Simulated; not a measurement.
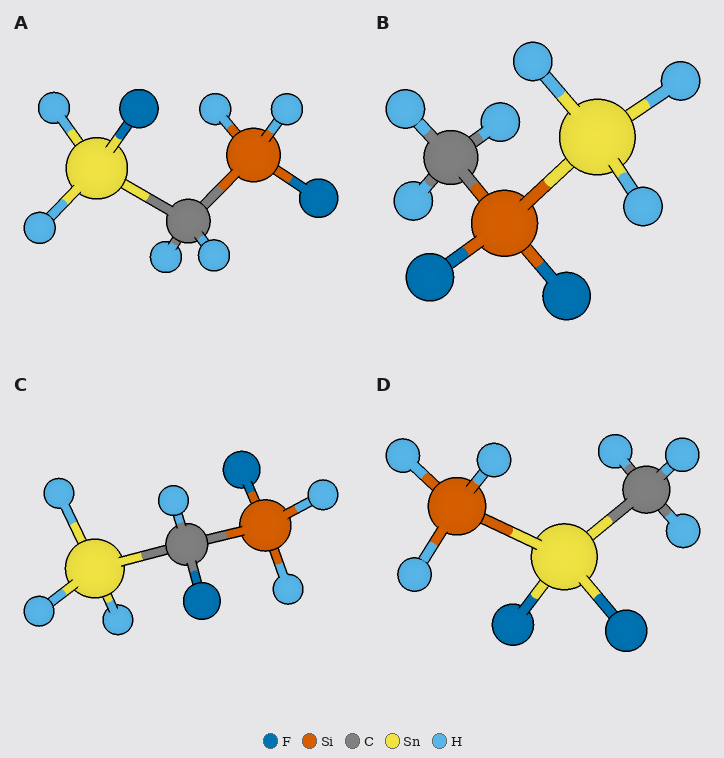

Source: calculation with the program.

### Match each picture to its SMILES.
(1) F[SiH2][C@H](F)[SnH3]
(2) C[Si](F)(F)[SnH3]
(3) [CH3][Sn]([F])([F])[SiH3]
(4) F[SiH2][CH2][SnH2][F]

A is (4), B is (2), C is (1), D is (3).

Time and hardware: 4 timed runs behind this needed 13 to 22 s of wall time each, on 2 threads of AMD EPYC 7R13, plus one NVIDIA H100 GPU for 2 of the runs. Shared hosts and GPUs; development build.
